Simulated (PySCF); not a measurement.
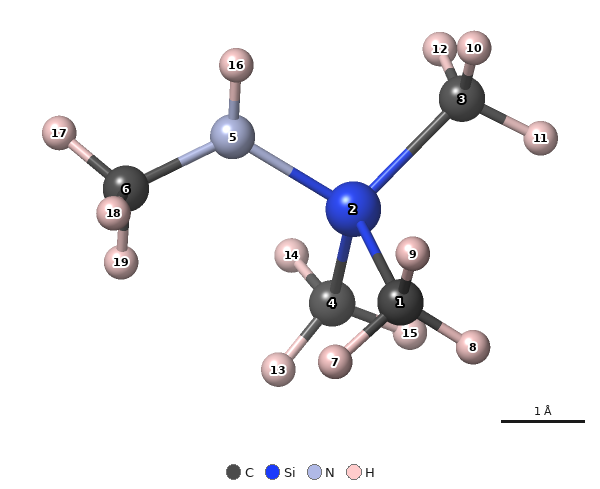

The starting structure (ball-and-stick view, seen at a tilt; atoms are numbered from 1 in the order of the input). Bond lengths as drawn: C–H 1.06 to 1.14 Å, C–N 1.46 Å, C–Si 1.90 to 1.94 Å, H–N 0.99 Å and N–Si 1.73 Å.

**Geometry relaxation, with input and output: C$_{4}$H$_{13}$NSi**

The run: geometry relaxation of C$_{4}$H$_{13}$NSi. Method and program: PBE0-D3(BJ)/def2-SVP geometry optimisation, gas phase (PySCF 2.14.0).

**Input**
```
{"job": {"xc": "PBE0", "basis": "def2-SVP", "d3": "d3bj", "grid": 2, "kind": "geom", "shake": 0.01}, "charge": 0, "multiplicity": 1}
C      1.877822    -0.295451    -0.641241
Si     0.035986    -0.402496    -0.050304
C     -0.796309    -1.935907    -0.823466
C      0.076997    -0.483402     1.852521
N     -0.972067     0.924960    -0.514294
C     -0.748904     2.299668    -0.083729
H      2.339555     0.630897    -0.267821
H      2.469348    -1.107057    -0.314197
H      1.917401    -0.234812    -1.710576
H     -0.789585    -1.884680    -1.888543
H     -0.245620    -2.835333    -0.528379
H     -1.795154    -2.045580    -0.472052
H      0.623740     0.311319     2.282134
H     -0.977024    -0.381981     2.262260
H      0.439178    -1.443411     2.205005
H     -1.396031     0.911183    -1.410259
H     -1.678510     2.867717    -0.119198
H     -0.015125     2.821038    -0.695956
H     -0.386621     2.281142     0.946301
```

The first line tells a small driver script what to run in PySCF; the rest is the geometry in Å.

Run on 1 CPU thread, shared host.

Launch command:
```bash
OMP_NUM_THREADS=1 python <driver script> task.json out
```

**Output**
```
step   0  E = -503.92012129  max force = 0.047813
step   1  E = -503.92915114  max force = 0.015233
step   2  E = -503.92966849  max force = 0.001767
step   3  E = -503.92978811  max force = 0.001496
step   4  E = -503.92983344  max force = 0.001265
step   5  E = -503.92987224  max force = 0.000524
step   6  E = -503.92991010  max force = 0.000383
step   7  E = -503.92993853  max force = 0.000772
step   8  E = -503.92996734  max force = 0.000812
step   9  E = -503.92998182  max force = 0.000405
optimisation converged
```

**Trajectory as extended XYZ (Å, eV, eV/Å), 10 frames, from step=0 to step=9**
```
19
Properties=species:S:1:pos:R:3:forces:R:3 step=0 energy=-13712.36494
C     1.8778   -0.2954   -0.6412   -1.7366   1.4206   0.5416
Si    0.0360   -0.4025   -0.0503    0.5354  -0.7176   0.0899
C    -0.7963   -1.9359   -0.8235    1.5106   0.5003   1.1733
C     0.0770   -0.4834    1.8525   -2.4586  -0.6370  -0.8183
N    -0.9721    0.9250   -0.5143    0.4348   0.8553   0.9045
C    -0.7489    2.2997   -0.0837   -0.1060  -1.0821  -0.0618
H     2.3396    0.6309   -0.2678    0.0035   0.0544   0.1287
H     2.4693   -1.1071   -0.3142    0.8684  -1.3647   0.5436
H     1.9174   -0.2348   -1.7106    0.0554  -0.0561  -1.1191
H    -0.7896   -1.8847   -1.8885   -0.0326   0.0807  -1.2825
H    -0.2456   -2.8353   -0.5284    0.1438  -0.2051   0.0068
H    -1.7952   -2.0456   -0.4721   -1.2890  -0.0540   0.3819
H     0.6237    0.3113    2.2821    1.1120   1.1462   0.6779
H    -0.9770   -0.3820    2.2623    0.8385  -0.1144  -0.4643
H     0.4392   -1.4434    2.2050    0.4198  -0.4019   0.1694
H    -1.3960    0.9112   -1.4103   -0.4675  -0.3105  -1.0365
H    -1.6785    2.8677   -0.1192   -0.3389   0.2640   0.1183
H    -0.0151    2.8210   -0.6960    0.4497   0.3976  -0.2520
H    -0.3866    2.2811    0.9463    0.0572   0.2244   0.2986
19
Properties=species:S:1:pos:R:3:forces:R:3 step=1 energy=-13712.61066
C     1.8674   -0.1819   -0.3937    0.0747  -0.1539  -0.0436
Si    0.0318   -0.4151   -0.0355   -0.0111   0.0321   0.0949
C    -0.6022   -1.9463   -0.9187   -0.1650   0.0936  -0.0763
C    -0.2514   -0.5925    1.8196    0.7833  -0.0287  -0.1020
N    -0.8842    0.9556   -0.6000   -0.1296  -0.1726  -0.1512
C    -0.6781    2.3076   -0.1577    0.0050   0.1355  -0.0047
H     2.2590    0.7453    0.0498   -0.0146   0.0609   0.0604
H     2.4805   -1.0163   -0.0159   -0.0033  -0.0015   0.0224
H     2.0319   -0.1176   -1.4826   -0.0174  -0.0007   0.0255
H    -0.5534   -1.8543   -2.0163    0.0211   0.0195   0.0250
H    -0.0245   -2.8391   -0.6364    0.0429   0.0064   0.0403
H    -1.6538   -2.1240   -0.6412    0.0078  -0.0333  -0.0336
H     0.2825    0.2034    2.3660   -0.0600  -0.0226   0.0359
H    -1.3038   -0.5351    2.0793   -0.5200   0.0208   0.0555
H     0.1478   -1.5547    2.1862   -0.0237   0.0676  -0.0263
H    -1.2786    0.8883   -1.5328    0.0141   0.0224   0.0489
H    -1.6157    2.8937   -0.1817    0.0463  -0.0151   0.0203
H     0.0756    2.8738   -0.7459   -0.0277  -0.0287   0.0414
H    -0.3324    2.3160    0.8899   -0.0229  -0.0015  -0.0328
19
Properties=species:S:1:pos:R:3:forces:R:3 step=2 energy=-13712.62474
C     1.8738   -0.1949   -0.3858    0.0373  -0.0515  -0.0345
Si    0.0340   -0.4115   -0.0350   -0.0212   0.0283   0.0006
C    -0.6110   -1.9327   -0.9254   -0.0909   0.0152  -0.0068
C    -0.2268   -0.5854    1.8202    0.0474   0.0445   0.0353
N    -0.8950    0.9492   -0.6060   -0.0127  -0.0556   0.0016
C    -0.6903    2.3034   -0.1615   -0.0088   0.0455  -0.0171
H     2.2636    0.7322    0.0648   -0.0166   0.0003   0.0143
H     2.4782   -1.0327   -0.0008   -0.0198   0.0041   0.0164
H     2.0446   -0.1313   -1.4731    0.0144   0.0071   0.0084
H    -0.5545   -1.8324   -2.0213    0.0264   0.0137   0.0075
H    -0.0302   -2.8243   -0.6425    0.0109  -0.0025   0.0030
H    -1.6636   -2.1160   -0.6561    0.0093  -0.0135  -0.0184
H     0.2963    0.2125    2.3726   -0.0454  -0.0007   0.0141
H    -1.2985   -0.5346    2.0769    0.0814  -0.0237  -0.0361
H     0.1758   -1.5444    2.1847   -0.0109   0.0017  -0.0067
H    -1.2897    0.8804   -1.5374    0.0072   0.0081   0.0082
H    -1.6257    2.8905   -0.1826    0.0005  -0.0076  -0.0002
H     0.0644    2.8702   -0.7448   -0.0027  -0.0102   0.0056
H    -0.3471    2.3085    0.8857   -0.0059  -0.0031   0.0047
19
Properties=species:S:1:pos:R:3:forces:R:3 step=3 energy=-13712.62799
C     1.8854   -0.2164   -0.3791   -0.0014  -0.0082  -0.0387
Si    0.0416   -0.4106   -0.0317    0.0096   0.0592   0.0047
C    -0.6210   -1.9193   -0.9316   -0.0322  -0.0088   0.0294
C    -0.2016   -0.5858    1.8246   -0.0676   0.0330   0.0285
N    -0.8886    0.9505   -0.6000   -0.0113   0.0237  -0.0141
C    -0.7141    2.3145   -0.1691    0.0237  -0.0368   0.0435
H     2.2793    0.7050    0.0808   -0.0079  -0.0112   0.0002
H     2.4746   -1.0622    0.0112   -0.0137  -0.0008   0.0100
H     2.0666   -0.1503   -1.4642    0.0227   0.0046   0.0035
H    -0.5548   -1.8074   -2.0256    0.0197   0.0059  -0.0052
H    -0.0449   -2.8162   -0.6537   -0.0033  -0.0010  -0.0110
H    -1.6756   -2.1006   -0.6712    0.0033   0.0016  -0.0092
H     0.3133    0.2119    2.3838   -0.0167   0.0116  -0.0068
H    -1.2742   -0.5420    2.0791    0.0769  -0.0258  -0.0110
H     0.2016   -1.5457    2.1841    0.0087  -0.0136   0.0011
H    -1.2822    0.8738   -1.5307   -0.0082  -0.0251  -0.0196
H    -1.6609    2.8815   -0.2022   -0.0108  -0.0064  -0.0093
H     0.0333    2.8893   -0.7526    0.0057  -0.0037  -0.0063
H    -0.3794    2.3369    0.8805    0.0028   0.0019   0.0103
19
Properties=species:S:1:pos:R:3:forces:R:3 step=4 energy=-13712.62923
C     1.8852   -0.2204   -0.3810   -0.0288   0.0236  -0.0294
Si    0.0395   -0.4056   -0.0351    0.0027  -0.0286  -0.0389
C    -0.6262   -1.9139   -0.9345    0.0246  -0.0316   0.0460
C    -0.1923   -0.5730    1.8233   -0.0540   0.0101   0.0006
N    -0.8991    0.9461   -0.6080    0.0461   0.0226   0.0651
C    -0.7159    2.3041   -0.1626   -0.0283  -0.0081  -0.0150
H     2.2767    0.7002    0.0821    0.0094  -0.0077  -0.0027
H     2.4643   -1.0675    0.0207   -0.0044  -0.0046   0.0047
H     2.0795   -0.1576   -1.4638    0.0134  -0.0017   0.0025
H    -0.5488   -1.7977   -2.0273    0.0080   0.0007  -0.0092
H    -0.0509   -2.8113   -0.6559   -0.0126  -0.0059  -0.0151
H    -1.6825   -2.0970   -0.6837   -0.0036   0.0121  -0.0027
H     0.3067    0.2350    2.3811    0.0058   0.0112  -0.0111
H    -1.2633   -0.5470    2.0767   -0.0084  -0.0177   0.0159
H     0.2234   -1.5267    2.1849    0.0237  -0.0045   0.0005
H    -1.2906    0.8706   -1.5399    0.0041   0.0088  -0.0024
H    -1.6592    2.8767   -0.1961   -0.0024   0.0130  -0.0040
H     0.0388    2.8776   -0.7376    0.0065   0.0127  -0.0038
H    -0.3869    2.3143    0.8892   -0.0017  -0.0044  -0.0010
19
Properties=species:S:1:pos:R:3:forces:R:3 step=5 energy=-13712.63028
C     1.8868   -0.2250   -0.3836   -0.0187   0.0126  -0.0120
Si    0.0412   -0.4060   -0.0357    0.0033  -0.0161  -0.0114
C    -0.6264   -1.9144   -0.9341    0.0176  -0.0108   0.0210
C    -0.1910   -0.5729    1.8232   -0.0269  -0.0060  -0.0055
N    -0.8944    0.9489   -0.6052    0.0136   0.0162   0.0168
C    -0.7211    2.3084   -0.1609   -0.0102  -0.0109   0.0004
H     2.2817    0.6935    0.0805    0.0086  -0.0017   0.0004
H     2.4613   -1.0744    0.0198    0.0026  -0.0047   0.0010
H     2.0849   -0.1628   -1.4657    0.0017  -0.0041   0.0019
H    -0.5452   -1.7975   -2.0267    0.0010  -0.0023  -0.0050
H    -0.0556   -2.8147   -0.6563   -0.0068  -0.0008  -0.0034
H    -1.6842   -2.0930   -0.6864   -0.0048   0.0095  -0.0038
H     0.3045    0.2393    2.3782    0.0018   0.0087  -0.0051
H    -1.2614   -0.5546    2.0795   -0.0063  -0.0122   0.0069
H     0.2326   -1.5237    2.1845    0.0193   0.0070   0.0026
H    -1.2839    0.8728   -1.5381    0.0018   0.0067  -0.0005
H    -1.6674    2.8760   -0.2004    0.0019   0.0042  -0.0025
H     0.0334    2.8857   -0.7327    0.0024   0.0050   0.0002
H    -0.3976    2.3214    0.8926   -0.0019  -0.0003  -0.0022
19
Properties=species:S:1:pos:R:3:forces:R:3 step=6 energy=-13712.63131
C     1.8878   -0.2315   -0.3888    0.0026   0.0000   0.0189
Si    0.0423   -0.4058   -0.0385   -0.0008  -0.0053   0.0132
C    -0.6274   -1.9150   -0.9339    0.0066   0.0128  -0.0181
C    -0.1879   -0.5694    1.8212    0.0091  -0.0195  -0.0113
N    -0.8907    0.9523   -0.6047   -0.0116  -0.0027  -0.0197
C    -0.7280    2.3107   -0.1542    0.0051  -0.0011   0.0068
H     2.2888    0.6839    0.0762    0.0037   0.0016  -0.0011
H     2.4548   -1.0845    0.0185    0.0080  -0.0016  -0.0063
H     2.0917   -0.1726   -1.4698   -0.0113  -0.0042  -0.0036
H    -0.5374   -1.7994   -2.0264   -0.0070  -0.0063   0.0021
H    -0.0648   -2.8193   -0.6536   -0.0009   0.0028   0.0120
H    -1.6884   -2.0849   -0.6942   -0.0041   0.0042  -0.0022
H     0.2940    0.2555    2.3698   -0.0060   0.0051   0.0019
H    -1.2573   -0.5731    2.0823   -0.0068  -0.0044  -0.0010
H     0.2579   -1.5094    2.1848    0.0115   0.0151   0.0044
H    -1.2748    0.8793   -1.5402    0.0011   0.0062   0.0012
H    -1.6758    2.8752   -0.2038    0.0032  -0.0033   0.0001
H     0.0310    2.8936   -0.7151   -0.0008  -0.0029   0.0034
H    -0.4172    2.3213    0.9031   -0.0017   0.0035  -0.0007
19
Properties=species:S:1:pos:R:3:forces:R:3 step=7 energy=-13712.63208
C     1.8885   -0.2371   -0.3937    0.0158  -0.0112   0.0338
Si    0.0429   -0.4054   -0.0415   -0.0013   0.0025   0.0214
C    -0.6292   -1.9146   -0.9346   -0.0024   0.0233  -0.0397
C    -0.1843   -0.5657    1.8188    0.0258  -0.0204  -0.0108
N    -0.8885    0.9547   -0.6058   -0.0192  -0.0116  -0.0263
C    -0.7337    2.3108   -0.1461    0.0115   0.0077   0.0058
H     2.2955    0.6759    0.0710   -0.0017   0.0037  -0.0035
H     2.4504   -1.0930    0.0154    0.0080   0.0019  -0.0107
H     2.0943   -0.1816   -1.4744   -0.0161  -0.0011  -0.0069
H    -0.5301   -1.8030   -2.0270   -0.0080  -0.0075   0.0063
H    -0.0753   -2.8223   -0.6481    0.0012   0.0027   0.0183
H    -1.6935   -2.0751   -0.7035   -0.0020  -0.0004   0.0016
H     0.2782    0.2744    2.3611   -0.0112   0.0030   0.0046
H    -1.2523   -0.5963    2.0833   -0.0046  -0.0003  -0.0048
H     0.2883   -1.4911    2.1864    0.0039   0.0137   0.0043
H    -1.2657    0.8871   -1.5445    0.0015   0.0033   0.0011
H    -1.6814    2.8745   -0.2064    0.0024  -0.0061   0.0014
H     0.0321    2.8980   -0.6934   -0.0021  -0.0064   0.0038
H    -0.4379    2.3168    0.9154   -0.0015   0.0031   0.0001
19
Properties=species:S:1:pos:R:3:forces:R:3 step=8 energy=-13712.63287
C     1.8894   -0.2423   -0.3995    0.0208  -0.0203   0.0307
Si    0.0436   -0.4050   -0.0445    0.0020   0.0071   0.0172
C    -0.6320   -1.9132   -0.9362   -0.0103   0.0222  -0.0418
C    -0.1797   -0.5629    1.8160    0.0277  -0.0114  -0.0042
N    -0.8864    0.9569   -0.6073   -0.0177  -0.0103  -0.0143
C    -0.7388    2.3097   -0.1355    0.0125   0.0123   0.0006
H     2.3028    0.6685    0.0634   -0.0063   0.0050  -0.0046
H     2.4487   -1.1010    0.0076    0.0042   0.0048  -0.0107
H     2.0919   -0.1894   -1.4810   -0.0135   0.0044  -0.0067
H    -0.5219   -1.8094   -2.0283   -0.0034  -0.0059   0.0074
H    -0.0897   -2.8241   -0.6383    0.0010   0.0006   0.0159
H    -1.7003   -2.0614   -0.7151    0.0009  -0.0041   0.0055
H     0.2523    0.2976    2.3517   -0.0128   0.0010   0.0043
H    -1.2456   -0.6306    2.0827   -0.0011   0.0012  -0.0061
H     0.3285   -1.4664    2.1900   -0.0035   0.0058   0.0023
H    -1.2540    0.8969   -1.5503    0.0018  -0.0023  -0.0004
H    -1.6849    2.8741   -0.2093    0.0006  -0.0054   0.0016
H     0.0369    2.9003   -0.6648   -0.0022  -0.0059   0.0023
H    -0.4623    2.3087    0.9312   -0.0007   0.0012   0.0009
19
Properties=species:S:1:pos:R:3:forces:R:3 step=9 energy=-13712.63326
C     1.8896   -0.2430   -0.4027    0.0125  -0.0172   0.0124
Si    0.0442   -0.4051   -0.0450    0.0061   0.0042   0.0058
C    -0.6338   -1.9117   -0.9374   -0.0105   0.0108  -0.0208
C    -0.1778   -0.5640    1.8152    0.0142  -0.0014   0.0015
N    -0.8858    0.9574   -0.6070   -0.0105  -0.0011   0.0034
C    -0.7390    2.3087   -0.1301    0.0085   0.0082  -0.0044
H     2.3051    0.6677    0.0587   -0.0057   0.0036  -0.0025
H     2.4517   -1.1024   -0.0011    0.0004   0.0045  -0.0058
H     2.0853   -0.1884   -1.4855   -0.0059   0.0067  -0.0029
H    -0.5182   -1.8143   -2.0293    0.0018  -0.0026   0.0040
H    -0.0983   -2.8239   -0.6308   -0.0001  -0.0010   0.0068
H    -1.7039   -2.0532   -0.7203    0.0018  -0.0035   0.0046
H     0.2325    0.3080    2.3494   -0.0088   0.0001   0.0018
H    -1.2425   -0.6548    2.0803    0.0008  -0.0003  -0.0047
H     0.3505   -1.4539    2.1934   -0.0042  -0.0008   0.0002
H    -1.2480    0.9012   -1.5523    0.0011  -0.0052  -0.0017
H    -1.6834    2.8749   -0.2107   -0.0007  -0.0020   0.0009
H     0.0425    2.8989   -0.6511   -0.0010  -0.0024   0.0004
H    -0.4720    2.3046    0.9389    0.0001  -0.0007   0.0010
```

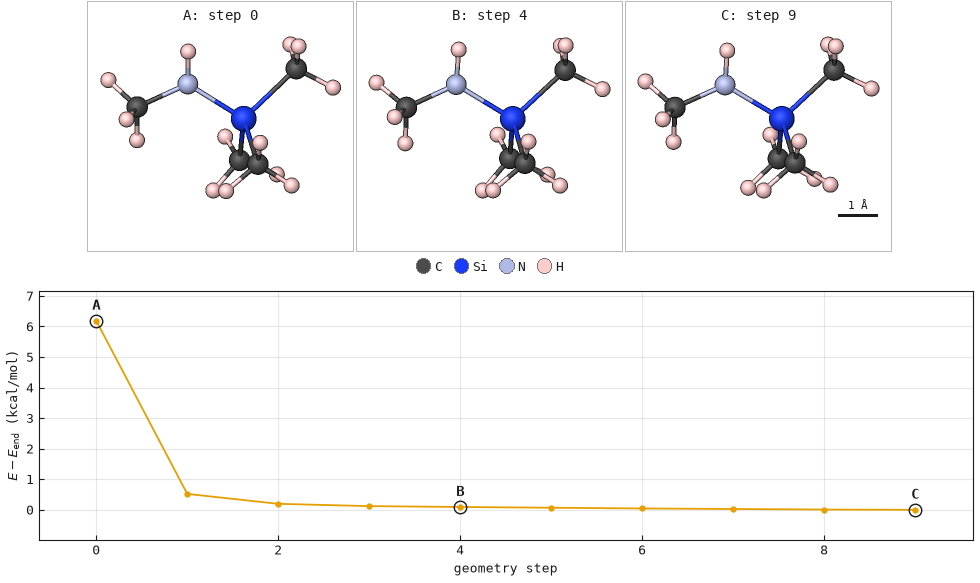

Frames of the relaxation (ball-and-stick view, seen at a tilt) above the curves, on which the letters mark them (steps are counted from 0).

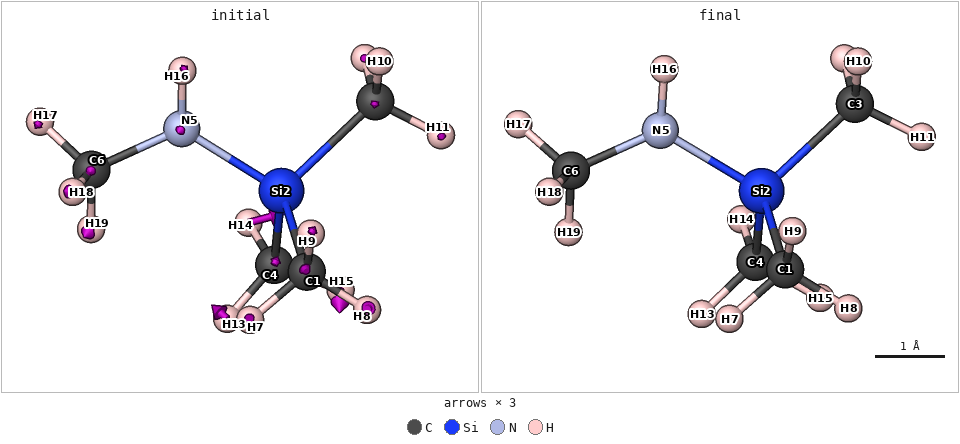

Before (left) and after (right) the relaxation, at one scale (ball-and-stick view, seen at a tilt). The pink arrows give the displacements, magnified 3 times. The energy falls by 6.19 kcal/mol in 9 geometry steps. Largest force component: 2.5 eV/Å at the start, 0.021 eV/Å at the end. The atom that moves furthest after the best rigid fit is H14 (0.20 Å). Largest moves by element: H 0.20 Å, C 0.06 Å, N 0.04 Å, Si 0.01 Å. Distances before and after: C1–Si2 1.937 → 1.887 Å, C1–H8 1.056 → 1.103 Å, C4–H14 1.135 → 1.101 Å, Si2–C3 1.908 → 1.878 Å. Among the angles that change: H13–C4–H15 111.2° → 107.1°, C6–N5–H16 110.2° → 113.4°, H14–C4–H15 105.8° → 108.3°. (Atoms are counted from 1 in the order of the input.)

**Results in brief**

```csv
quantity,value
outcome,converged
total energy,−503.929982 hartree
dipole moment,0.55 D
point group,C1
wall time,2.6 min
peak memory,0.78 GiB
```

Hardware used: one thread of Arm Neoverse V1. The machine was shared with other jobs.
